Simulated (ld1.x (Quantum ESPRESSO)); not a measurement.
# Pseudopotential generation for promethium: PAW, PBEsol

Task: generate the file, and judge it by its errors in other configurations, its logarithmic derivatives, its ghosts and its cutoff.

Method: ld1.x (Quantum ESPRESSO) 7.5, PBEsol, scalar-relativistic.

## (1) The design

Typed settings, in words:

- element: promethium (Pm, Z = 61)
- type: PAW
- frozen core: [Kr] 4d10
- valence charge: 15
- reference configuration: 4f5 5s2 5p6 5d0 6s2 6p0
- partial waves: 5s (bound): rcut 1.85, rcutus 2.25 bohr; 6s (bound): rcut 1.85, rcutus 2.25 bohr; 5p (bound): rcut 2.20, rcutus 2.55 bohr; 6p (bound, empty): rcut 2.20, rcutus 2.55 bohr; 5d (bound, empty): rcut 3.15, rcutus 3.50 bohr; 5d channel at 0.3 Ry: rcut 3.15, rcutus 3.50 bohr; 4f (bound): rcut 1.10, rcutus 1.45 bohr; 4f channel at 2 Ry: rcut 1.10, rcutus 1.45 bohr
- local potential: all-electron potential smoothed inside 1.80 bohr (lloc = -1)
- core correction: not asked for
- augmentation charge: BESSEL, radius 0.85 bohr

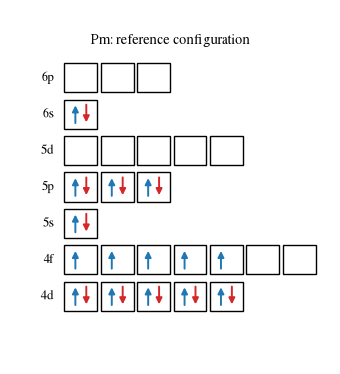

The outer shells as boxes. The arrows follow Hund's rule for the drawing; the calculation itself is spin-unpolarised.

The nodes and maxima of the atom's own shells, from an earlier all-electron run, set the scale for the radii.

All-electron outer shells of the reference configuration (PBEsol, scalar-relativistic, ld1.x):

```json
{"shell": "4p", "level (eV)": "-236.42", "outermost node (bohr)": "0.31", "outermost maximum (bohr)": "0.58"}
{"shell": "4d", "level (eV)": "-122.65", "outermost node (bohr)": "0.29", "outermost maximum (bohr)": "0.60"}
{"shell": "5s", "level (eV)": "-41.90", "outermost node (bohr)": "0.70", "outermost maximum (bohr)": "1.29"}
{"shell": "5p", "level (eV)": "-22.68", "outermost node (bohr)": "0.75", "outermost maximum (bohr)": "1.46"}
{"shell": "6s", "level (eV)": "-3.56", "outermost node (bohr)": "1.73", "outermost maximum (bohr)": "3.72"}
{"shell": "4f", "level (eV)": "-2.19", "outermost node (bohr)": "–", "outermost maximum (bohr)": "0.64"}
{"shell": "5d", "level (eV)": "-1.82", "outermost node (bohr)": "0.86", "outermost maximum (bohr)": "2.20"}
{"shell": "6p", "level (eV)": "-1.20", "outermost node (bohr)": "2.09", "outermost maximum (bohr)": "4.96"}
```

## (2) The generation run

Pm.in reads:

```
 &input
   title='Pm', zed=61., rel=1, dft='PBESOL', iswitch=3,
   config='[Xe] 4f5 5d0 6s2 6p0',
   nld=4, rlderiv=3.80, eminld=-5.0, emaxld=5.0, deld=0.02
 /
 &inputp
   pseudotype=3, lpaw=.true., tm=.true., lloc=-1, rcloc=1.80,
   nlcc=.false.,
   which_augfun='BESSEL', rmatch_augfun=0.85,
   file_pseudopw='Pm.UPF', file_wfcaegen='ae.wfc', file_wfcncgen='nc.wfc', file_beta='beta', file_chi='chi', file_wfcusgen='us.wfc'
 /
8
5S  1  0   2.00   0.00  1.85  2.25  0.0
6S  2  0   2.00   0.00  1.85  2.25  0.0
5P  2  1   6.00   0.00  2.20  2.55  0.0
6P  3  1   0.00   0.00  2.20  2.55  0.0
5D  3  2   0.00   0.00  3.15  3.50  0.0
5D  3  2   0.00   0.30  3.15  3.50  0.0
4F  4  3   5.00   0.00  1.10  1.45  0.0
4F  4  3   0.00   2.00  1.10  1.45  0.0
 &test
   configts(1)='4f5 5s2 5p6 5d0 6s2 6p0'
 /
```

Command:

```console
$ ld1.x < Pm.in > Pm.out
```

The output, Pm.out (without the banner and most projector matrices):

```text
     Program LD1 v.7.5
     --------------------------- All-electron run ----------------------------

     Pm
     scalar relativistic calculation

     atomic number is 61.00
     dft =PBESOL   lsd =0 sic =0 latt =0  beta=0.20 tr2=1.0E-14
     Exchange-correlation= PBESOL
                           (   1   4  10   8   0   0   0)
     mesh =1259 r(mesh) = 100.89962 a.u. xmin = -7.00 dx = 0.01250
     1 Ry =  13.60569312 eV, c = 137.03599908

     n l     nl                  e(Ry)          e(Ha)          e(eV)
     1 0     1S 1( 2.00)     -3307.7980     -1653.8990    -45004.8849
     2 0     2S 1( 2.00)      -537.8279      -268.9140     -7317.5214
     2 1     2P 1( 6.00)      -480.3455      -240.1727     -6535.4329
     3 0     3S 1( 2.00)      -117.2656       -58.6328     -1595.4799
     3 1     3P 1( 6.00)       -99.2193       -49.6096     -1349.9467
     4 0     4S 1( 2.00)       -23.2987       -11.6493      -316.9948
     4 1     4P 1( 6.00)       -17.3763        -8.6882      -236.4169
     3 2     3D 1(10.00)       -74.4760       -37.2380     -1013.2979
     5 0     5S 1( 2.00)        -3.0796        -1.5398       -41.8998
     5 1     5P 1( 6.00)        -1.6672        -0.8336       -22.6827
     4 2     4D 1(10.00)        -9.0146        -4.5073      -122.6504
     4 3     4F 1( 5.00)        -0.1609        -0.0804        -2.1889
     5 2     5D 1( 0.00)        -0.1337        -0.0668        -1.8190
     6 0     6S 1( 2.00)        -0.2617        -0.1308        -3.5602
     6 1     6P 1( 0.00)        -0.0885        -0.0442        -1.2039

     final scf error:  3.7E-15 reached in  30 iterations

     Etot =  -20033.942865 Ry,  -10016.971433 Ha, -272575.678671 eV

     Ekin =   21368.025949 Ry,   10684.012974 Ha,  290726.803703 eV
     Encl =  -48721.619738 Ry,  -24360.809869 Ha, -662891.406605 eV
     Eh   =    7769.673259 Ry,    3884.836630 Ha,  105711.790028 eV
     Exc  =    -450.022336 Ry,    -225.011168 Ha,   -6122.865797 eV

     normalization and overlap integrals

     s(1S/1S) =  1.000000  <r> =   0.0232  <r2> =    0.0007  r(max) =   0.0148
     s(2S/2S) =  1.000000  <r> =   0.0990  <r2> =    0.0116  r(max) =   0.0843
     s(2P/2P) =  1.000000  <r> =   0.0871  <r2> =    0.0093  r(max) =   0.0673
     s(3S/3S) =  1.000000  <r> =   0.2606  <r2> =    0.0776  r(max) =   0.2379
     s(3P/3P) =  1.000000  <r> =   0.2589  <r2> =    0.0777  r(max) =   0.2350
     s(4S/4S) =  1.000000  <r> =   0.5930  <r2> =    0.3969  r(max) =   0.5497
     s(4P/4P) =  1.000000  <r> =   0.6280  <r2> =    0.4485  r(max) =   0.5779
     s(3D/3D) =  1.000000  <r> =   0.2363  <r2> =    0.0657  r(max) =   0.1924
     s(5S/5S) =  1.000000  <r> =   1.4399  <r2> =    2.3337  r(max) =   1.2861
     s(5P/5P) =  1.000000  <r> =   1.6938  <r2> =    3.2656  r(max) =   1.4574
     s(4D/4D) =  1.000000  <r> =   0.6885  <r2> =    0.5502  r(max) =   0.6000
     s(4F/4F) =  1.000000  <r> =   1.0681  <r2> =    1.6274  r(max) =   0.6387
     s(5D/5D) =  1.000000  <r> =   3.3122  <r2> =   13.7275  r(max) =   2.2015
     s(6S/6S) =  1.000000  <r> =   4.3556  <r2> =   21.5269  r(max) =   3.7215
     s(6P/6P) =  1.000000  <r> =   6.0311  <r2> =   41.8377  r(max) =   4.9611

     ------------------------ End of All-electron run ------------------------

     --------------------- Generating PAW atomic setup --------------------

      Generating local potential from pseudized AE potential:
      Matching radius rcloc =   1.8000

      Local pseudo, rcloc= 1.802 Estimated cut-off energy=     7.68 Ry

      Computing core charge for PAW:

       r > 0.94 : true rho core
       r < 0.94 : rho core = a sin(br)/r    a=  27.27  b=   2.84

      Integrated core pseudo-charge :  11.77
      Wfc-us  5S rcutus= 2.257  Estimated cut-off energy=    10.76 Ry
      Wfc-us  6S rcutus= 2.257  Estimated cut-off energy=    21.51 Ry
      Wfc-us  5P rcutus= 2.558  Estimated cut-off energy=    12.95 Ry
      Wfc-us  6P rcutus= 2.558  Estimated cut-off energy=    23.55 Ry
      Wfc-us  5D rcutus= 3.540  Estimated cut-off energy=     9.13 Ry
      Wfc-us  5D rcutus= 3.540  Estimated cut-off energy=    13.29 Ry
      Wfc-us  4F rcutus= 1.439  Estimated cut-off energy=    76.22 Ry
      Wfc-us  4F rcutus= 1.439  Estimated cut-off energy=   126.15 Ry

     Required augmentation: BESSEL   radius:    0.850000
     Suggested rho cutoff for augmentation: 213.28 Ry

     Estimated PAW energy = -561.673465 Ryd

     The PAW screened D coefficients
     8.30514     3.61694     0.00000     0.00000     0.00000     0.00000
     0.00000     0.00000
     3.61694     1.50508     0.00000     0.00000     0.00000     0.00000
     0.00000     0.00000
     0.00000     0.00000     1.09150     0.75511     0.00000     0.00000
     0.00000     0.00000
     0.00000     0.00000     0.75511     0.30933     0.00000     0.00000
     0.00000     0.00000
     0.00000     0.00000     0.00000     0.00000    -0.00960     0.03968
     0.00000     0.00000
     0.00000     0.00000     0.00000     0.00000     0.03968     0.05877
     0.00000     0.00000
     0.00000     0.00000     0.00000     0.00000     0.00000     0.00000
    -2.49661    -2.13687
     0.00000     0.00000     0.00000     0.00000     0.00000     0.00000
    -2.13687    -3.91211

     The PAW descreened D coefficients (US)
    -2.82310    -1.75678     0.00000     0.00000     0.00000     0.00000
     0.00000     0.00000
    -1.75678    -0.97745     0.00000     0.00000     0.00000     0.00000
     0.00000     0.00000
     0.00000     0.00000     1.74118    -1.12454     0.00000     0.00000
     0.00000     0.00000
     0.00000     0.00000    -1.12454    -0.88825     0.00000     0.00000
     0.00000     0.00000
     0.00000     0.00000     0.00000     0.00000     3.56996     2.52351
     0.00000     0.00000
     0.00000     0.00000     0.00000     0.00000     2.52351     1.77311
     0.00000     0.00000
     0.00000     0.00000     0.00000     0.00000     0.00000     0.00000
     6.05109     1.78038
     0.00000     0.00000     0.00000     0.00000     0.00000     0.00000
     1.78038    -2.90359

     ------------------- End of pseudopotential generation -------------------

     [... the all-electron block is printed once more ...]


     Computing logarithmic derivative in   3.79201
     Computing logarithmic derivative in   3.79201
     Computing the partial wave expansion
     R is outside the sphere for l=    0 j= 0.00
     R is outside the sphere for l=    0 j= 0.00
     R is outside the sphere for l=    1 j= 0.00
     R is outside the sphere for l=    1 j= 0.00
     R is outside the sphere for l=    2 j= 0.00
     R is outside the sphere for l=    2 j= 0.00
     R is outside the sphere for l=    3 j= 0.00
     R is outside the sphere for l=    3 j= 0.00

     ---------------------- Testing the pseudopotential ----------------------

     Pm
     scalar relativistic calculation

     atomic number is 61.00   valence charge is 15.00
     dft = SLA  PW   PSX  PSC   lsd =0 sic =0 latt =0  beta=0.20 tr2=1.0E-14
     mesh =1259 r(mesh) = 100.89962 xmin = -7.00 dx = 0.01250

     n l     nl             e AE (Ry)        e PS (Ry)    De AE-PS (Ry)
     4 3     4F   1( 5.00)       -0.16088       -0.16039       -0.00050
     1 0     5S   1( 2.00)       -3.07958       -3.07973        0.00015
     2 1     5P   1( 6.00)       -1.66715       -1.66708       -0.00007
     3 2     5D   1( 0.00)       -0.13369       -0.13364       -0.00005
     2 0     6S   1( 2.00)       -0.26167       -0.26172        0.00005
     3 1     6P   1( 0.00)       -0.08849       -0.08852        0.00003

     eps = 8.2E-15  iter = 57

     Etot =  -20033.942865 Ry,  -10016.971433 Ha, -272575.678671 eV
     Etotps =  -561.673462 Ry,    -280.836731 Ha,   -7641.956766 eV

     Ekin =     266.546879 Ry,     133.273440 Ha,    3626.555045 eV
     Encl =    -501.776942 Ry,    -250.888471 Ha,   -6827.023089 eV
     Ehrt =     123.579892 Ry,      61.789946 Ha,    1681.390085 eV
     Ecxc =    -450.023292 Ry,    -225.011646 Ha,   -6122.878806 eV

     ---------------------- End of pseudopotential test ----------------------
```

Wall time 2 s (1 thread of Neoverse-V2, shared host). (Generation and the later configuration tests together.)

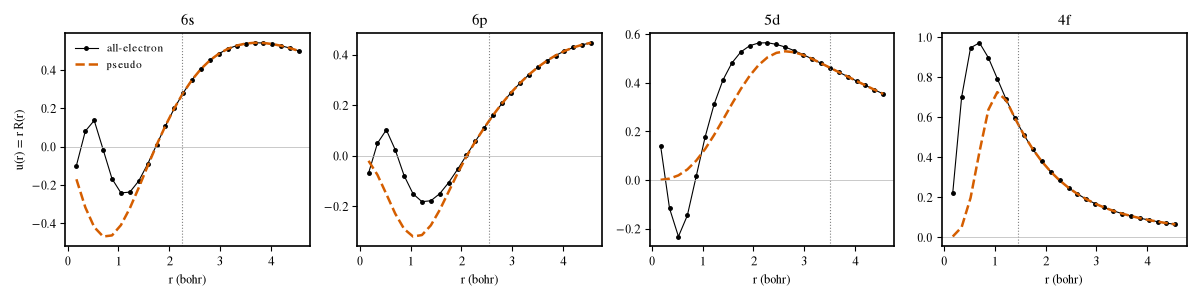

All-electron and pseudo partial waves (6s, 6p, 5d, 4f), with the matching radii dotted. The curves join 26 sampled radii, too few to resolve the innermost nodes.

## (3) Transferability test

Pm.test.in reads:

```
 &input
   title='Pm', zed=61., rel=1, dft='PBESOL', iswitch=2,
   config='[Xe] 4f5 5d0 6s2 6p0'
 /
 &test
   file_pseudo='Pm.UPF', nconf=8,
   configts(1)='4f5 5s2 5p6 5d0 6s2 6p0',
   configts(2)='4f5 5s2 5p6 5d0 6s1 6p0',
   configts(3)='4f5 5s2 5p6 5d0 6s0 6p0',
   configts(4)='4f4 5s2 5p6 5d0 6s0 6p0',
   configts(5)='4f5 5s2 5p6 5d0 6s0 6p2',
   configts(6)='4f4 5s2 5p6 5d1 6s2 6p0',
   configts(7)='4f4 5s2 5p6 5d0 6s2 6p0',
   configts(8)='4f5 5s2 5p6 5d0 6s1 6p1'
 /
```

Command:

```console
$ ld1.x < Pm.test.in > Pm.test.out
```

Pm.test.out, the pseudopotential blocks:

```text
     ---------------------- Testing the pseudopotential ----------------------

     Pm
     scalar relativistic calculation

     atomic number is 61.00   valence charge is 15.00
     dft =SLA  PW   PSX  PSC   lsd =0 sic =0 latt =0  beta=0.20 tr2=1.0E-14
     mesh =1259 r(mesh) = 100.89962 xmin = -7.00 dx = 0.01250

     n l     nl             e AE (Ry)        e PS (Ry)    De AE-PS (Ry)
     4 3     4F   1( 5.00)       -0.16088       -0.16039       -0.00050
     1 0     5S   1( 2.00)       -3.07958       -3.07973        0.00015
     2 1     5P   1( 6.00)       -1.66715       -1.66708       -0.00007
     3 2     5D   1( 0.00)       -0.13369       -0.13364       -0.00005
     2 0     6S   1( 2.00)       -0.26167       -0.26172        0.00005
     3 1     6P   1( 0.00)       -0.08849       -0.08852        0.00003

     eps = 6.9E-15  iter = 30

     Etot =  -20033.942866 Ry,  -10016.971433 Ha, -272575.678672 eV
     Etotps =  -561.673462 Ry,    -280.836731 Ha,   -7641.956766 eV

     Ekin =     266.546898 Ry,     133.273449 Ha,    3626.555295 eV
     Encl =    -501.776961 Ry,    -250.888481 Ha,   -6827.023352 eV
     Ehrt =     123.579893 Ry,      61.789947 Ha,    1681.390105 eV
     Ecxc =    -450.023292 Ry,    -225.011646 Ha,   -6122.878813 eV

     ---------------------- End of pseudopotential test ----------------------

     ---------------------- Testing the pseudopotential ----------------------

     Pm
     [...]
     n l     nl             e AE (Ry)        e PS (Ry)    De AE-PS (Ry)
     4 3     4F   1( 5.00)       -0.60282       -0.62782        0.02501  !
     1 0     5S   1( 2.00)       -3.52678       -3.52262       -0.00416
     2 1     5P   1( 6.00)       -2.11321       -2.11805        0.00484
     3 2     5D   1( 0.00)       -0.53494       -0.53874        0.00380
     2 0     6S   1( 1.00)       -0.61061       -0.60866       -0.00195
     3 1     6P   1( 0.00)       -0.38535       -0.38329       -0.00206

     eps = 4.5E-15  iter = 44

     Etot =  -20033.509903 Ry,  -10016.754951 Ha, -272569.787911 eV
     Etotps =  -561.241468 Ry,    -280.620734 Ha,   -7636.079181 eV
     dEtot_ae =       0.432963 Ry
     dEtot_ps =       0.431995 Ry,   Delta E=       0.000968 Ry

     [...]
     ---------------------- End of pseudopotential test ----------------------

     ---------------------- Testing the pseudopotential ----------------------

     Pm
     [...]
     n l     nl             e AE (Ry)        e PS (Ry)    De AE-PS (Ry)
     4 3     4F   1( 5.00)       -1.11842       -1.14807        0.02965  !
     1 0     5S   1( 2.00)       -4.04851       -4.04446       -0.00405
     2 1     5P   1( 6.00)       -2.63052       -2.63577        0.00524  !
     3 2     5D   1( 0.00)       -0.99548       -0.99958        0.00409
     2 0     6S   1( 0.00)       -0.98657       -0.98408       -0.00249
     3 1     6P   1( 0.00)       -0.70339       -0.69847       -0.00491

     eps = 8.8E-15  iter = 32

     Etot =  -20032.713119 Ry,  -10016.356560 Ha, -272558.947124 eV
     Etotps =  -560.446699 Ry,    -280.223350 Ha,   -7625.265802 eV
     dEtot_ae =       1.229746 Ry
     dEtot_ps =       1.226763 Ry,   Delta E=       0.002983 Ry

     [...]
     ---------------------- End of pseudopotential test ----------------------
```

5 tests gave no usable energy difference (4f4 5s2 5p6 5d0 6s0 6p0; 4f5 5s2 5p6 5d0 6s0 6p2; 4f4 5s2 5p6 5d1 6s2 6p0; 4f4 5s2 5p6 5d0 6s2 6p0; others); the test run stopped with "negative rho".

Excitation and ionisation energies from 4f5 5s2 5p6 5d0 6s2 6p0, with the error of the potential.

| valence configuration | charge | ΔE all-electron (eV) | error AE − PS (meV) |
| --- | --- | --- | --- |
| 4f5 5s2 5p6 5d0 6s1 6p0 | +1 | 5.891 | +13 |
| 4f5 5s2 5p6 5d0 6s0 6p0 | +2 | 16.732 | +41 |

## (4) Does it scatter like the atom?

Taken from the files of the generation run. The phase is arctan(r·u′/u) with u = r·R, unwrapped, with energies in Ry. A pole is an energy at which the radial function vanishes at the test radius. The pseudo phase is shifted by a multiple of π to meet the all-electron one at the reference energy. Levels narrower than the energy grid can be missing from the poles. Left out: p, where the overlap operator is not positive , so their phases aren't trusted. The last column is the largest difference on the grid between −1 and +1 Ry.

```tsv
channel	radius (bohr)	reference (Ry)	poles AE	poles PS	window around the reference with phases within 0.05 rad (Ry)	largest difference near zero (rad)
s	3.79	-0.26	-3.07, 0.89	-3.07, 0.89, 3.79	below 2.7	0.001
d	3.79	-0.13	0.20, 3.24	-0.83, 0.20, 3.68	-0.8 to 1.3	2.783
f	3.79	-0.16	-0.14, 2.10	-0.14, 2.10	the whole range	0.001
```

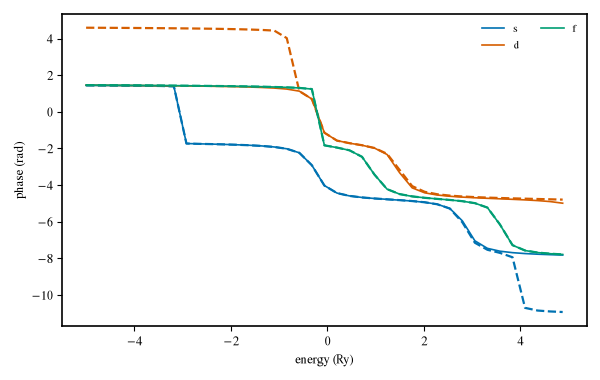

Phases by channel: all-electron solid, pseudo dashed.

## (5) Plane-wave convergence, by spherical Bessel functions

This step uses the generator's waves and projectors in a separate script. Basis: spherical Bessel functions vanishing at 20 bohr, q² up to the cutoff; potential fixed at the reference.

No cutoffs are read. The overlap operator is not positive in p (lowest eigenvalue -0.065), so the test is not defined there. Ghost test: ghost state, bound below the all-electron valence or empty levels of the same l: d at -11.4 eV (p not tested).

## (6) Results

```
                                                quantity                                                    value
                                                 cutoffs                                           not determined
                                            bound ghosts                                           d at -11.39 eV
                            largest test error (AE − PS)  +41 meV, for 4f5 5s2 5p6 5d0 6s0 6p0 (5 tests unsolved)
largest phase difference near zero energy, channels read                                                2.783 rad
         lowest eigenvalue of the overlap (Bessel basis)                                               -0.065 (p)
```

In words: It has a bound ghost (d), a state that the atom doesn't have, and that rules the file out. The overlap operator is not positive definite in p, so a plane-wave run would break down once the basis is large enough. The worst unpolarised test, 4f5 5s2 5p6 5d0 6s0 6p0, is off by 41 meV on 16.7 eV; by total energies transferability rates as fair where solved. The test run broke off, so later configurations gave nothing; the verdict rests on few tests. No cutoffs are read. Of the channels read, d scatters worst near zero energy, by up to 2.78 rad. The pseudo curves have a pole with no partner nearby in the atom's: d at -0.83 Ry. These are tests on the free atom; a crystal test is still owed.
